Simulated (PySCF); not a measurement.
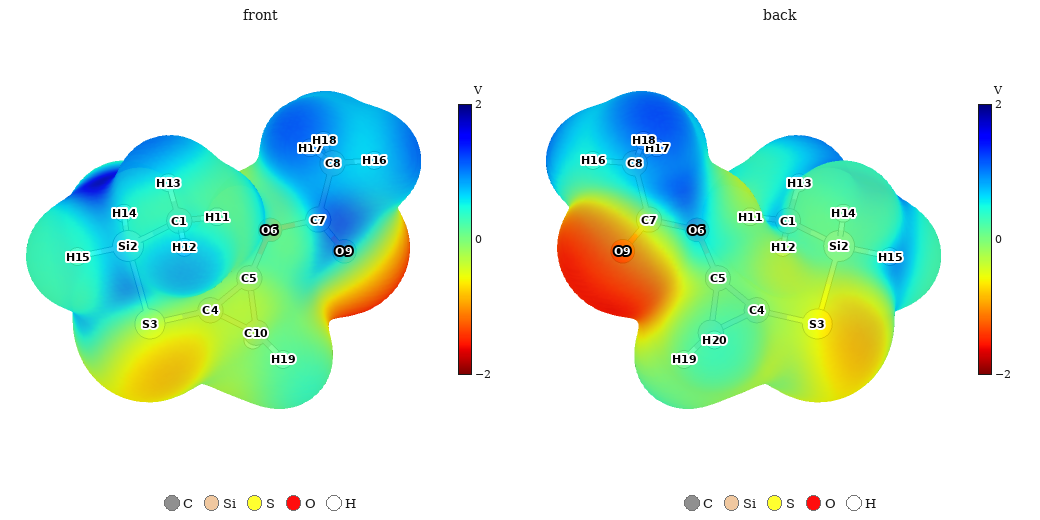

C₆H₁₀O₂SSi. The electrostatic potential painted on the density surface at 0.002 e/bohr³, seen from the front and from behind; red is negative and blue positive.

Geometry: GFN2-xTB.

Level of theory: PBE0/pcSseg-1, SCF density, gas phase, non-relativistic in PySCF.

```xyz
20

C     2.4244    0.7261   -0.7595
Si    2.7261    0.3049    1.0606
S     2.0713   -1.7343    1.4569
C     0.4383   -1.6086    0.9587
C    -0.5563   -0.9477    0.4319
O    -1.0052    0.1904   -0.1357
C    -2.3019    0.2757   -0.5313
C    -2.5698    1.6374   -1.1111
O    -3.0963   -0.6138   -0.4153
C    -0.8845   -2.3391    0.8769
H     1.3636    0.6923   -0.9945
H     2.9320    0.0244   -1.4177
H     2.7858    1.7233   -0.9929
H     1.9620    1.1650    1.9596
H     4.1364    0.2218    1.4146
H    -3.2715    1.5471   -1.9356
H    -1.6458    2.1013   -1.4425
H    -3.0256    2.2596   -0.3424
H    -1.0181   -3.1231    0.1393
H    -1.4702   -2.4919    1.7771
```

Which sites attract a positive test charge, and which a negative one?

A positive charge is drawn to the negative regions and a negative charge to the positive ones. The most negative region (about −1.6 V) lies over O9, the most positive (about +1.6 V) over Si2. O9 is a likely acceptor of a hydrogen bond.

How polar is the molecule by this calculation?

Its dipole moment is 3.81 D.

The PBE0/pcSseg-1 NMR shielding run behind this (20 atoms in its input) took 75 s (wall time) on one thread of Arm Neoverse V1, with a peak memory of 1 GiB. The host was shared with other jobs.
